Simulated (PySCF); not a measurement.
## Electronic structure of C$_{4}$H$_{9}$P (SMILES CCP1CC1) in real space

```xyz
14

C    -2.0756    0.1848    0.1080
C    -0.8543   -0.5023   -0.4903
P     0.4444   -0.8234    0.8218
C     1.4459    0.7104    0.6222
C     1.9630   -0.4670   -0.1593
H    -1.8011    1.1478    0.5354
H    -2.8349    0.3478   -0.6552
H    -2.5074   -0.4260    0.8982
H    -0.4316    0.1037   -1.2955
H    -1.1442   -1.4705   -0.9085
H     1.0108    1.5335    0.0712
H     2.0244    1.0274    1.4794
H     1.8817   -0.4400   -1.2379
H     2.8785   -0.9268    0.1883
```

Geometry: GFN2-xTB.

Level of theory: PBE0/pcSseg-1, SCF density, gas phase, non-relativistic in PySCF.

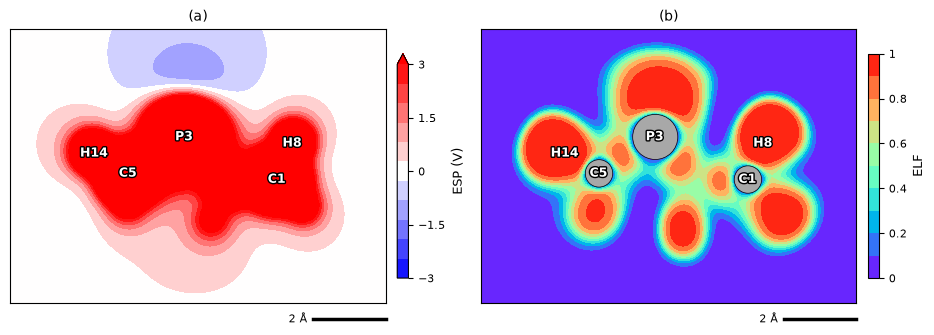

Figure 1. (a) molecular electrostatic potential; (b) ELF on the plane of atoms P3, C5 and H14. Grey discs cover the atomic cores in the ELF map.

Interpret the plot.

Answer.
- The section cuts through C, P and H sites.
- C–P (1.84 Å): the ELF peaks at about 0.85 between the atoms: localised, covalent bonding.
- C–H (1.09 Å): the ELF climbs to about 1 towards the hydrogen, as it does in any bond to H; a covalent bond by its length.
- The ELF also peaks beside P3, away from the bonds: lone-pair regions.
- In this plane, outside the dense part of the molecule, the potential is most negative (−1.2 V) near P3.

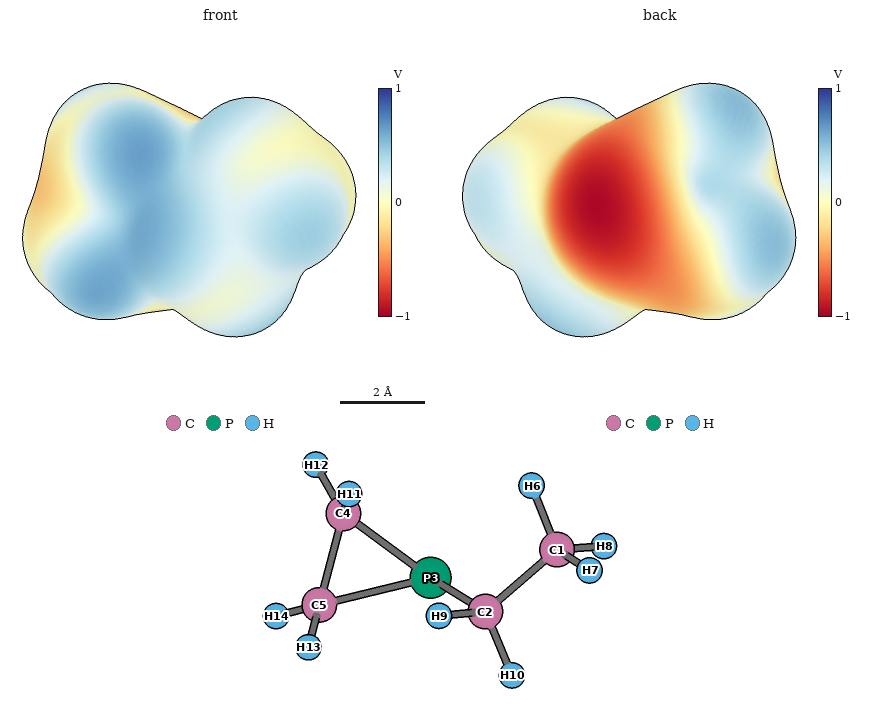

Figure 2. The molecular electrostatic potential painted on the density surface at 0.001 e/bohr³, seen from the front and from behind; the colour scale runs from red (negative) to blue (positive). The bare structure is drawn below in the same view.

Which sites attract a positive test charge, and which a negative one?

Answer. A positive charge is drawn to the negative regions and a negative charge to the positive ones. The most negative region (about −0.9 V, or −21 kcal/mol for a unit charge) lies over P3, the most positive (about +0.6 V, or +14 kcal/mol for a unit charge) over H9, H11 and H13.

How polar is the molecule by this calculation?

Answer. Its dipole moment is 1.30 D.

The PBE0/pcSseg-1 NMR shielding run behind this (14 atoms in its input) took 16 s of wall time on one thread of Arm Neoverse V1, with a peak memory of 0.66 GiB. The host was shared, so the time is rough.
